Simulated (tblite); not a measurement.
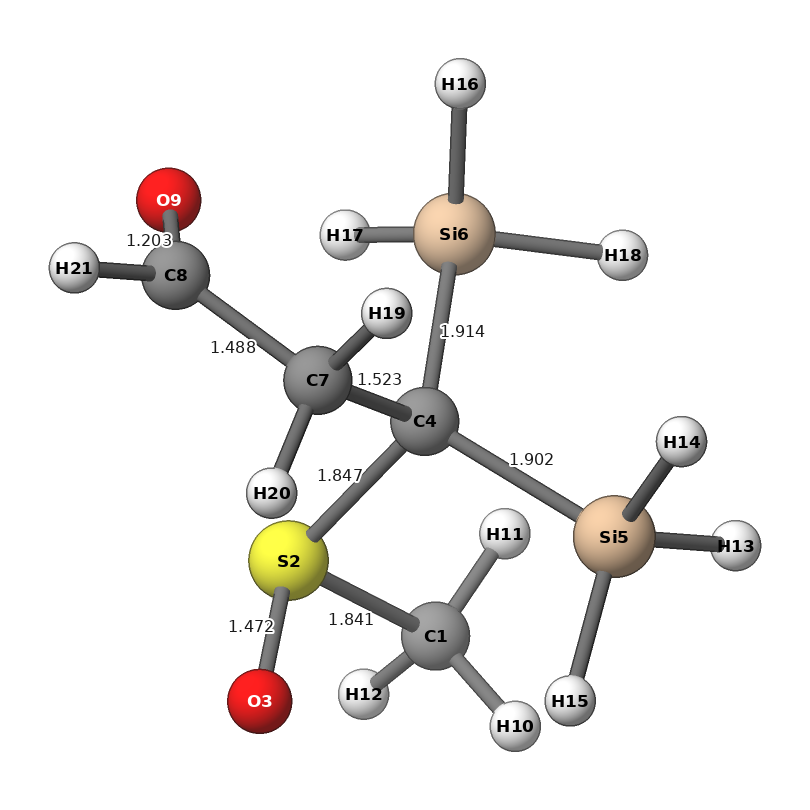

The numbers beside the sticks are distances in Å. Sticks don't show bond order. The geometry was computed by an optimisation with GFN2-xTB. A GFN2-xTB frequency run at this geometry shows a minimum.

Assign a bond order to each marked bond.

C1–S2 single; S2–O3 double; S2–C4 single; C4–Si5 single; C4–Si6 single; C4–C7 single; C7–C8 single; C8–O9 double.

Write the SMILES.

C[S@@](=O)C([SiH3])([SiH3])CC=O

The GFN2-xTB harmonic vibrations run behind this (21 atoms in its input) took 2.1 s (wall time) on one thread of Arm Neoverse N1, with a peak memory of 0.18 GiB. The host was shared with other jobs, which can slow a run.
